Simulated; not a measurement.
# Single-point calculation of ThPb3

ThPb3 (Pm-3m, 4 atoms in the cell), set up with DFT, r2SCAN, plane waves, PAW.

The structure was built on a prototype by a generator; it need not be a known phase.

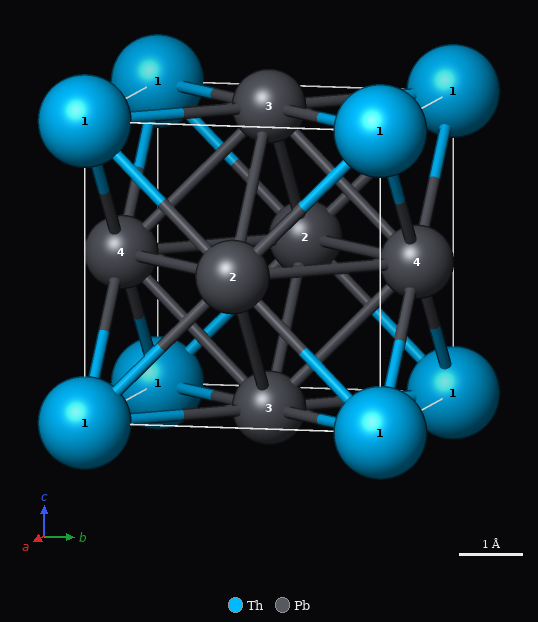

Figure 1. The structure as given in the input (ball-and-stick view of the cell of the calculation, seen slightly off an axis; atoms are numbered from 1 in the order of the input).

Input
```yaml
crystal:
  lattice:
    - [4.8942219939, 0.0, 0.0]
    - [0.0, 4.8942219939, 0.0]
    - [0.0, 0.0, 4.8942219939]
  atoms:
    - { symbol: Th, position: [0.0, 0.0, 0.0] }
    - { symbol: Pb, position: [0.0, 0.5, 0.5] }
    - { symbol: Pb, position: [0.5, 0.5, 0.0] }
    - { symbol: Pb, position: [0.5, 0.0, 0.5] }
basis:
  ecutwfc: 500
  ecutrho_ratio: 4
kpoints:
  mp_grid: { grid: [8, 8, 8] }
hamiltonian:
  xc: r2scan
scf:
  occupations: { method: fermi_dirac, width: 0.3 }
  n_extra_bands: 0
  max_iter: 100
output:
  forces: true
  stress: true
```

Command:
```bash
dft run input.yaml --threads 4 --pin off --max-ram 8192MiB --backend cpu --events-out ev --progress --plain --runs-dir out
```

The program's output
```
Error: inconsistent input (scf.n_extra_bands, scf.occupations.method): n_bands = 27 leaves no empty band above the 27 bands per channel that the deck's 54 electrons occupy, and the occupations search for the Fermi level (a smearing at a finite width, or tetrahedra): a level found among occupied bands alone can fill a metal as an insulator; raise scf.n_extra_bands until at least 28 bands are solved (omitted, it auto-derives to 37) (see scf.n_extra_bands in the input reference)
```

Outcome

| quantity | value |
| --- | --- |
| outcome | refused by the program |
| space group (tolerance 0.01 Å) | Pm-3m (221) |
| hardware | 4 threads of Arm Neoverse V1, 24 GiB of memory available, shared host |

This input holds a deliberate fault: too few bands (`scf.n_extra_bands` and `scf.occupations`). Smearing needs empty bands above the Fermi level. The program refused the input: “inconsistent input (scf.n_extra_bands, scf.occupations.method): n_bands = 27 leaves no empty band above the 27 bands per channel that the deck's 54 electrons occupy, and the occupations search for the Fermi level (a smearing at a finite width, or tetrahedra): a level found among occupied bands alone can fill a metal as an insulator …”
